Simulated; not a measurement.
**Single-point calculation of Be16V5**

The run: single-point calculation of Be16V5 (21 atoms in the cell). Method and program: DFT, PBE, dispersion d3bj, plane waves, PAW, no spin polarisation.

The structure was built on a prototype by a generator; it need not be a known phase. Figures and captions count atoms from 1; the log counts them from 0 in places.

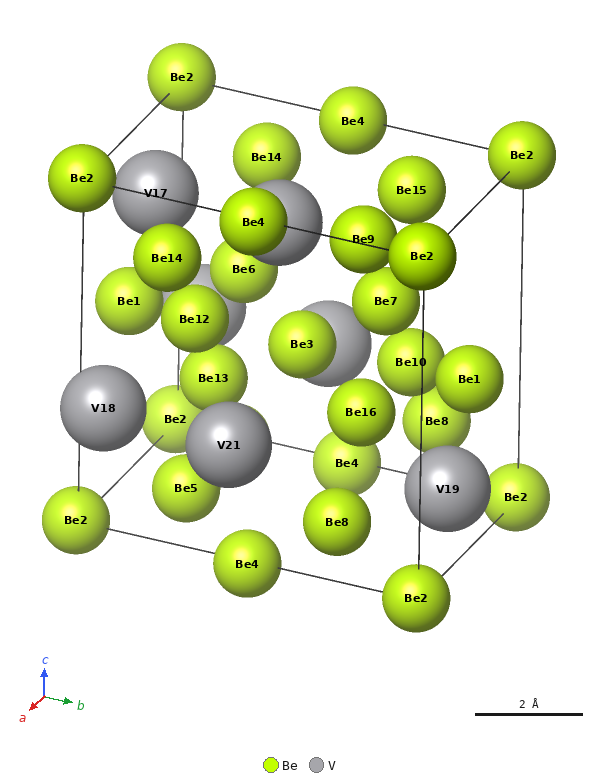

Fig. 1: The structure (spheres-only view of the cell of the calculation, seen at an oblique angle; atoms are numbered from 1 in the order of the input).

**Input file**
```yaml
crystal:
  lattice:
    - [2.168362, 3.754859, 0.000459]
    - [0.052618, -0.029524, 7.044273]
    - [6.349608, -3.665093, 0.064783]
  atoms:
    - { symbol: Be, position: [0.4997516209, 0.9954908588, 0.4974130134] }
    - { symbol: Be, position: [0.9996945036, 0.9940823947, 0.0038446517] }
    - { symbol: Be, position: [0.4999468687, 0.5043529007, 0.4867542483] }
    - { symbol: Be, position: [0.9993238677, 0.497752109, 0.9919390474] }
    - { symbol: Be, position: [0.7508521551, 0.2436391441, 0.0805755748] }
    - { symbol: Be, position: [0.2541510628, 0.2589644036, 0.5786874064] }
    - { symbol: Be, position: [0.4975354368, 0.7462643022, 0.6677285999] }
    - { symbol: Be, position: [0.9992570974, 0.7582358502, 0.1736251731] }
    - { symbol: Be, position: [0.7426481914, 0.747459235, 0.9212559243] }
    - { symbol: Be, position: [0.2496988399, 0.7524612654, 0.417408847] }
    - { symbol: Be, position: [0.2486458678, 0.243653643, 0.080606826] }
    - { symbol: Be, position: [0.7452866872, 0.2588541536, 0.5786381554] }
    - { symbol: Be, position: [0.4998277306, 0.2465311751, 0.3296475071] }
    - { symbol: Be, position: [0.9996190789, 0.2474265903, 0.8292700513] }
    - { symbol: Be, position: [0.2571210253, 0.7471353148, 0.9224554689] }
    - { symbol: Be, position: [0.7514985706, 0.7524883819, 0.4188609839] }
    - { symbol: V, position: [0.4996614168, 0.0664920371, 0.8288403168] }
    - { symbol: V, position: [0.9999196925, 0.0684982134, 0.3484322427] }
    - { symbol: V, position: [0.4997128353, 0.9371666281, 0.1634488652] }
    - { symbol: V, position: [0.4995961167, 0.4308502092, 0.826270966] }
    - { symbol: V, position: [0.9999243501, 0.437307495, 0.32580891] }
  symmetry: { detect: false }
basis:
  ecutwfc: 420
kpoints:
  mp_grid: { grid: [8, 5, 5] }
hamiltonian:
  xc: pbe
  dispersion: d3bj
scf:
  occupations: { method: gaussian, width: 0.1 }
  convergence: { dr2_threshold: 1.0e-09 }
output:
  forces: true
  eigenvalues: true
  stress: true
```

Hardware: 4 threads of Arm Neoverse V1, 24 GiB of memory available, shared host.

Launched with:
```bash
dft run input.yaml --threads 4 --pin off --max-ram 9216MiB --backend cpu --events-out ev --progress --plain --runs-dir out
```

**The program's output**
```
Engine: dft, aarch64-unknown-linux-gnu
Pseudopotentials: kind: paw
Pseudopotential: Be, paw, valence charge 2, recommended cutoff 420 eV (normal), Be.paw
Pseudopotential: V, paw, valence charge 13, recommended cutoff 420 eV (normal), V.paw
Functional definition: PBE
  parameter kappa = 0.804
  parameter beta = 0.06672455060314922
  exchange = pbe_x(kappa = kappa, mu = beta*pi^2/3)
  correlation = pbe_c(beta = beta)
Crystal: 21 atoms, lattice volume = 223.914 Å³
Basis set: ecut = 420 eV, 4375 PW (Γ), exchange–correlation on 60×96×100 points (8 copies of the dense FFT grid, shifted against one another)
Bands: 70, of which v1, the nominal top of the filled ones, is band 49 counted from 1 (48 counted from 0)
Symmetry: 1 space group operations
k-points: 101 of 200 (time reversal used)
Non-local potential: Be, projectors of the file, l = 0: 2, l = 1: 2, l = 2: 1
Non-local potential: V, projectors of the file, l = 0: 3, l = 1: 2, l = 2: 3, l = 3: 1
PAW form: soft (Blöchl's): semilocal exchange-correlation on the pseudo side does not see the compensation charge
PAW one-centre angular grid: Be, 110 points (default); XC on 64 Gauss nodes
PAW one-centre angular grid: V, 590 points (default); XC on 64 Gauss nodes
Initial density: superposition of atomic densities (neutral atoms: chi_scale 0, normalization atom), corrected by the library's trained network
Initial wavefunctions: pseudopotential atomic-orbital guess
Functional: x = pbe(κ = 0.804, μ = 0.2195149727645171), c = pbe(β = 0.06672455060314922)
SCF iter   1: F=—  HF=-16050.047584 eV  |F-HF|=—  |Δ(HF+E_count)|=         —  Δρ=1.01e-2  dr2=7.01e-1  ethr=1.77e-3  ⟨swp⟩=11.2  Hψ=39565  notcnv=0  defer=61
preconditioner: auto → Kerker (q_TF=auto, 2.373 Å⁻¹)  [metal: Δε(μ)=0.001 eV  Ē_g=4.795 eV  σ=0.100 eV  W_gap=0.01  n_scr=46 (ndim 8)  ℏωp=18.7 eV  f_vac=0.000  D(μ)=12.75/eV (n_scr^D=136)]
SCF iter   2: F=—  HF=-16050.024106 eV  |F-HF|=—  |Δ(HF+E_count)|=   2.35e-2  Δρ=5.51e-3  dr2=2.17e-1  ethr=7.22e-4  ⟨swp⟩=1.0  Hψ=8181  notcnv=0  defer=62
SCF iter   3: F=—  HF=-16050.012489 eV  |F-HF|=—  |Δ(HF+E_count)|=   1.16e-2  Δρ=5.73e-4  dr2=1.45e-3  ethr=2.24e-4  ⟨swp⟩=1.1  Hψ=5899  notcnv=0  defer=62
SCF iter   4: F=—  HF=-16050.012900 eV  |F-HF|=—  |Δ(HF+E_count)|=   4.11e-4  Δρ=3.61e-4  dr2=7.54e-4  ethr=1.49e-6  ⟨swp⟩=2.1  Hψ=8628  notcnv=0  defer=62
SCF iter   5: F=—  HF=-16050.012871 eV  |F-HF|=—  |Δ(HF+E_count)|=   2.97e-5  Δρ=1.19e-4  dr2=5.38e-5  ethr=7.77e-7  ⟨swp⟩=1.7  Hψ=6351  notcnv=0  defer=62
SCF iter   6: F=—  HF=-16050.013171 eV  |F-HF|=—  |Δ(HF+E_count)|=   3.00e-4  Δρ=5.45e-5  dr2=2.19e-5  ethr=5.54e-8  ⟨swp⟩=2.5  Hψ=8458  notcnv=0  defer=62
SCF iter   7: F=—  HF=-16050.013170 eV  |F-HF|=—  |Δ(HF+E_count)|=   7.22e-7  Δρ=1.99e-5  dr2=1.57e-6  ethr=2.26e-8  ⟨swp⟩=1.1  Hψ=5908  notcnv=0  defer=62
SCF iter   8: F=—  HF=-16050.013100 eV  |F-HF|=—  |Δ(HF+E_count)|=   7.08e-5  Δρ=5.39e-6  dr2=8.87e-8  ethr=1.62e-9  ⟨swp⟩=2.1  Hψ=9014  notcnv=0  defer=65
SCF iter   9: F=—  HF=-16050.013100 eV  |F-HF|=—  |Δ(HF+E_count)|=   6.26e-9  Δρ=1.83e-6  dr2=7.69e-9  ethr=9.14e-11  ⟨swp⟩=2.2  Hψ=8347  notcnv=0  defer=65
SCF iter  10: F=-16050.013100 eV  HF=-16050.013100 eV  |F-HF|=1.35e-10  |Δ(HF+E_count)|=  1.51e-10  Δρ=4.67e-7  dr2=8.44e-10  ethr=1.03e-12  ⟨swp⟩=11.8  Hψ=30411  notcnv=0
SCF 1 converged in 10 iterations: F = -16050.013100 eV  dr2 = 8.44e-10
  greatest PAW one-centre occupation: 1.000 electrons in one spin orbital (limit 2), on the V atom at site 18 (counted from 0), in its partial waves of l = 0
```

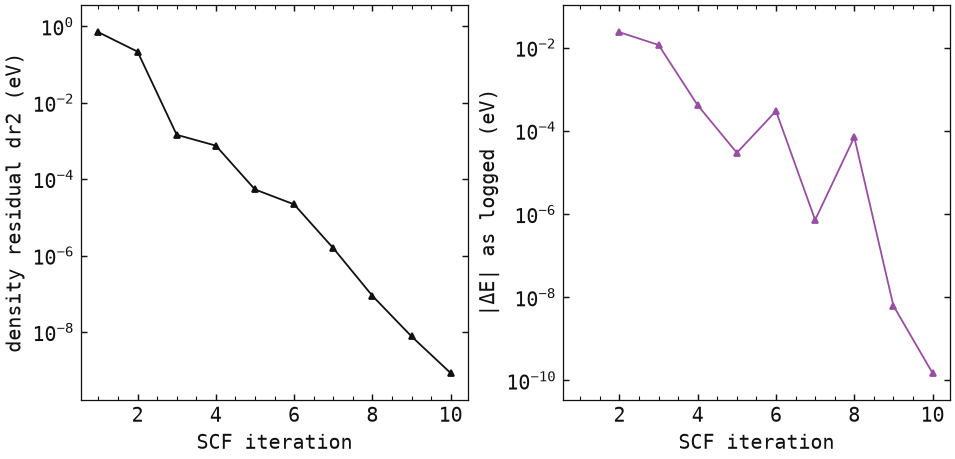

Fig. 2: Convergence of the self-consistent field: density residual dr2 and size of the energy change against the SCF iteration. The residual falls at every step.

```
SCF converged after 10 iterations
Free energy (F): -16050.013100 eV
Harris-Foulkes:  -16050.013100 eV  (|F-HF|=1.35e-10)
Internal energy: -16049.947082 eV  (E = F + TS)
E sigma→0 (E₀):  -16049.980091 eV
Entropy (-TS):   -0.066017 eV (-3.144 meV/atom)
Fermi energy:    8.358410 eV
--- Per-component energies (eV) ---
  E_band       = -1115.351982
  E_kinetic    = 1999.692497
  E_local      = -8288.060768  (includes V_loc(G=0)·N_el)
  E_nonlocal   = -151.011168
  E_hartree    = 3741.208645
  E_xc         = -960.896970
  E_vxc        = -1149.079665  (∫ρ·V_xc dr)
  E_paw        = -6516.286309  (= ΣΔE_a)
  E_vpaw       = -1009.310689  (= ΣTr[D̂ρ^β])
  E_aug_tail   = 0.001349  (compensation charges beyond the density's cutoff)
  E_ewald      = -5866.736884
  E_disp       = -7.857475  (pairwise vdW)
  E_smearing   = -0.066017  (= −TS)
  E_closure    = 0.000000  (closes the sum)
  Σ components = -16050.013100   (vs F -16050.013100, Δ=0.00e0)
--- Forces (eV/Å), atoms counted from 1 ---
  atom   1  Be    -0.02978440     0.01795424    -0.03440316
  atom   2  Be     0.05186966    -0.02829655     0.00469831
  atom   3  Be     0.06749074    -0.04220438    -0.01810489
  atom   4  Be     0.03852566    -0.02144418    -0.06692587
  atom   5  Be     0.00600550    -0.01191742    -0.05430740
  atom   6  Be     0.00428350     0.00157930     0.02088634
  atom   7  Be    -0.00415633     0.00114001    -0.06269359
  atom   8  Be     0.04913437    -0.02374894     0.05031542
  atom   9  Be     0.00658621     0.00180763     0.01066740
  atom  10  Be    -0.05153068     0.07627497     0.04045681
  atom  11  Be     0.00734264    -0.00093875    -0.05576182
  atom  12  Be     0.00623896    -0.00493696     0.02330695
  atom  13  Be    -0.04470574     0.02578107    -0.01684595
  atom  14  Be     0.03885966    -0.02256279    -0.00458273
  atom  15  Be     0.00058515     0.00174135     0.01054868
  atom  16  Be    -0.09830429    -0.00701753     0.04286890
  atom  17  V     -0.06482503     0.03535371     0.02383894
  atom  18  V     -0.16070478     0.09306321    -0.07719951
  atom  19  V      0.10185790    -0.04798100     0.11118566
  atom  20  V      0.04933369    -0.02866544     0.01711822
  atom  21  V      0.02589593    -0.01498245     0.03492860
  max |Σ_I F_I| component: 4.70e-6 eV/Å
--- Stress (GPa, compression-positive) ---
       -5.663347       0.141399      -0.083296
        0.141399      -5.457488       0.045247
       -0.083296       0.045247      -6.328768
  P = ⅓ Tr σ = -5.8165 GPa (-58.165 kbar)
--- Band table (eV; the first three rows and the last of 101) ---
  k-point 0: bands = ["-55.6100", "-55.5957", "-55.5213", "-55.3818", "-55.3314", "-29.5256", "-29.5056", "-29.4951", "-29.4838", "-29.4669", "-29.4608", "-29.4457", "-29.4072", "-29.3519", "-29.2830", "-29.2431", "-29.1961", "-29.1026", "-29.0211", "-29.0137", "-0.1368", "1.6161", "1.9081", "2.4214", "2.7655", "2.8864", "3.9918", "4.4894", "5.4896", "5.6594", "5.7430", "5.9510", "6.0457", "6.2401", "6.3827", "6.3893", "6.4193", "6.6419", "6.6620", "6.8766", "7.0251", "7.1335", "7.4901", "7.6185", "7.7499", "7.8732", "8.1296", "8.2574", "8.2730", "8.6476", "8.6526", "8.8940", "9.2950", "9.2999", "9.3661", "9.4677", "9.5377", "9.7882", "9.9665", "10.5024", "10.8522", "10.8534", "11.2035", "11.2067", "11.3706", "11.8480", "12.7611", "13.1402", "13.2184", "13.7171"]
  k-point 1: bands = ["-55.6100", "-55.5957", "-55.5213", "-55.3818", "-55.3314", "-29.5255", "-29.5056", "-29.4951", "-29.4838", "-29.4668", "-29.4608", "-29.4457", "-29.4071", "-29.3525", "-29.2825", "-29.2431", "-29.1961", "-29.1024", "-29.0213", "-29.0137", "-0.0487", "1.2188", "1.9719", "2.6458", "2.7509", "3.0842", "4.0568", "4.3003", "5.1854", "5.6957", "5.8633", "5.9510", "5.9654", "6.2234", "6.3112", "6.4204", "6.5288", "6.6580", "6.7792", "7.0082", "7.0728", "7.1716", "7.4189", "7.6079", "7.7768", "7.7844", "8.0506", "8.1716", "8.3879", "8.6444", "8.7690", "8.9147", "9.2493", "9.2770", "9.4069", "9.4696", "9.4889", "9.8440", "10.0227", "10.4218", "10.8031", "10.8657", "11.2511", "11.3372", "11.3831", "11.7271", "12.5874", "12.8754", "13.0123", "13.6783"]
  k-point 2: bands = ["-55.6100", "-55.5957", "-55.5213", "-55.3818", "-55.3314", "-29.5255", "-29.5056", "-29.4951", "-29.4839", "-29.4668", "-29.4608", "-29.4457", "-29.4069", "-29.3534", "-29.2819", "-29.2431", "-29.1961", "-29.1022", "-29.0215", "-29.0137", "0.1978", "0.6975", "2.1223", "2.4001", "3.0646", "3.5786", "3.7730", "4.4777", "4.7440", "5.2575", "5.9510", "5.9706", "6.2042", "6.2842", "6.3637", "6.4615", "6.6579", "6.6872", "6.8484", "6.9699", "7.1042", "7.1728", "7.3772", "7.5543", "7.6584", "7.7972", "7.9563", "8.3066", "8.5278", "8.6892", "8.9378", "8.9435", "9.0606", "9.1873", "9.2870", "9.4801", "9.5751", "9.9979", "10.1166", "10.3923", "10.7965", "11.0616", "11.1558", "11.3236", "11.5088", "11.5678", "12.1731", "12.2610", "12.8830", "13.7597"]
  k-point 100: bands = ["-55.6100", "-55.5957", "-55.5212", "-55.3657", "-55.3475", "-29.5250", "-29.5057", "-29.4970", "-29.4860", "-29.4663", "-29.4584", "-29.4480", "-29.4073", "-29.3471", "-29.3448", "-29.2041", "-29.1626", "-29.1325", "-29.0268", "-28.9997", "1.6566", "1.7003", "2.1010", "2.1791", "3.0299", "3.2782", "3.5570", "3.6988", "4.7573", "4.8495", "5.2283", "5.3066", "5.4826", "5.8052", "6.1688", "6.2305", "6.7626", "6.9515", "6.9996", "7.2609", "7.5256", "7.6170", "7.6631", "7.7754", "7.9485", "8.0145", "8.0792", "8.2942", "8.4453", "8.5668", "8.7466", "8.9541", "8.9811", "9.0144", "9.2115", "9.2598", "9.5370", "9.7726", "9.7945", "10.1239", "10.2015", "10.4283", "10.5209", "10.6590", "10.7863", "11.5180", "11.6746", "12.3865", "12.4966", "13.2410"]
```

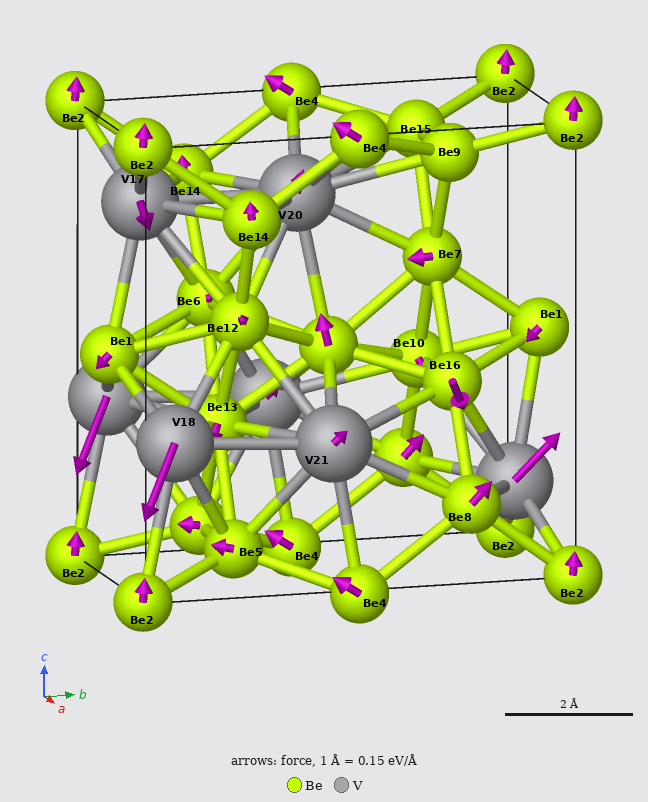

Fig. 3: Forces on the atoms as pink arrows (ball-and-stick view of the cell of the calculation, seen slightly off an axis; atoms are numbered from 1 in the order of the input); the smallest are left out. The largest act on V18 (0.20 eV/Å); V19 (0.16 eV/Å); Be16 (0.11 eV/Å); Be10 (0.10 eV/Å), among others. The geometry is not a stationary point of this energy.

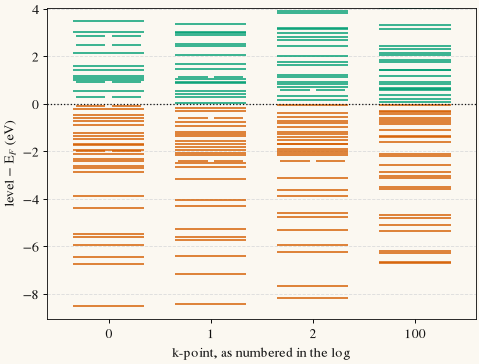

Fig. 4: Kohn–Sham levels near the Fermi level (dotted) at the few k-points that the log prints; levels within 0.02 eV of each other stand side by side. The system is metallic on the full mesh.

**Summary**

```tsv
quantity	value
outcome	converged
space group (tolerance 0.01 Å)	P1 (1)
electrons treated	97
free energy	−16050.0131 eV
Fermi energy	8.358 eV
gap on the k-point mesh	none (metallic)
pressure	−5.82 GPa
largest force (length of the vector)	0.201 eV/Å
wall time	57 s (CPU time 3.8 min)
peak memory	1.4 GiB
```

Settings chosen away from the usual ones: crystal.symmetry set to {"detect": false}; scf.convergence.dr2_threshold set to 1e-09; hamiltonian.dispersion set to d3bj. The run has no spin polarisation, so a magnetic state may lie lower. The cell is under a tension of 5.8 GPa at this level, so it is not at its equilibrium volume.
